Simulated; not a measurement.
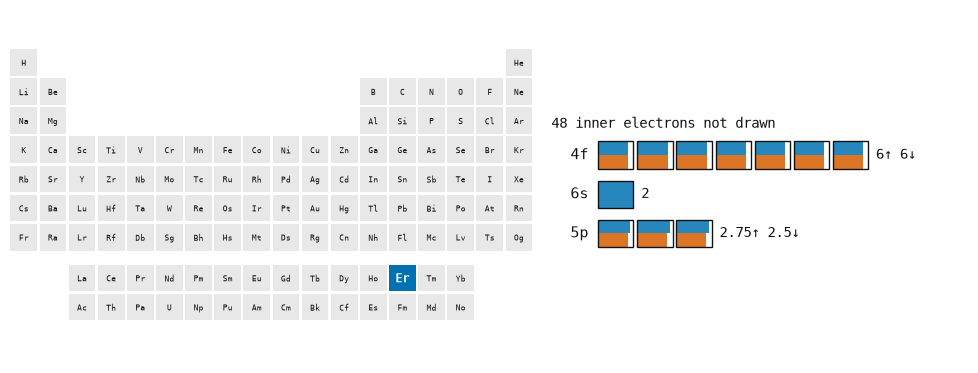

*Left, the place of erbium in the periodic table; right, the outer shells as the input fills them: a box for each of the 2l + 1 orbitals, shaded by the share of the shell that is filled, up spin in the upper half and down spin in the lower, with the electron count at the right.*

Er (charge +0.75): atomic calculation

System: Er (charge +0.75), configuration [Kr] 4d10 4f6 4f6 5s2 6s2 5p2.75 5p2.5.
Method: scalar-relativistic Kohn-Sham, SCAN, spin-polarised, spherical densities, finite nucleus (a radial solver).

**The input**
```
Z 68
configuration [Kr] 4d10 4f6 4f6 5s2 6s2 5p2.75 5p2.5
relativity scalar-relativistic
functional scan,scan
spin polarised
nucleus finite rms 5.2516 fm
c 137.035999084
```

Energies in input and log are in hartree, lengths in bohr (the nuclear radius in fm).

**The program's output**
```
1s      1   1.0000       -2110.80142277
2s      1   1.0000        -356.25123477
2p      1   3.0000        -315.51946689
3s      1   1.0000         -80.68645561
3p      1   3.0000         -68.19282287
3d      1   5.0000         -52.43193197
4s      1   1.0000         -16.90679246
4p      1   3.0000         -12.78505611
4d      1   5.0000          -7.21740969
6s      1   1.0000          -0.61886807
1s      2   1.0000       -2110.79971640
2s      2   1.0000        -356.25025959
2p      2   3.0000        -315.51787411
3s      2   1.0000         -80.68532885
3p      2   3.0000         -68.19129390
3d      2   5.0000         -52.43013270
4s      2   1.0000         -16.90424022
4p      2   3.0000         -12.78263364
4d      2   5.0000          -7.21359891
4f      2   6.0000          -1.12106708
6s      2   1.0000          -0.61565993
Etot 1.0766583595631741e+40
Ekin 3.4496425583089974e+21
Encl -1.537493903475532e+22
Eh 1.0766583595632158e+40
Exc -4.174444157361897e+26
err 2.3538035954892593e+29
it 13
```

**Outcome**

| quantity | value |
| --- | --- |
| outcome | not converged |
| total energy | 10766583595631741315280159166387158253568.0000 hartree |
| kinetic energy | 3449642558308997398528.0000 hartree |
| electron–nucleus energy | −15374939034755321036800.0000 hartree |
| Hartree energy | 10766583595632158394687926213452431884288.0000 hartree |
| exchange–correlation energy | −417444415736189702459359232.0000 hartree |
| SCF iterations | 13 |
| hardware | 1 CPU thread, shared host |

**Diagnosis**

The run did not meet its convergence test in 13 iterations, so its last values are not results.

Cost: the run behind this lasted 0.43 s of wall time on one thread (processor not recorded).
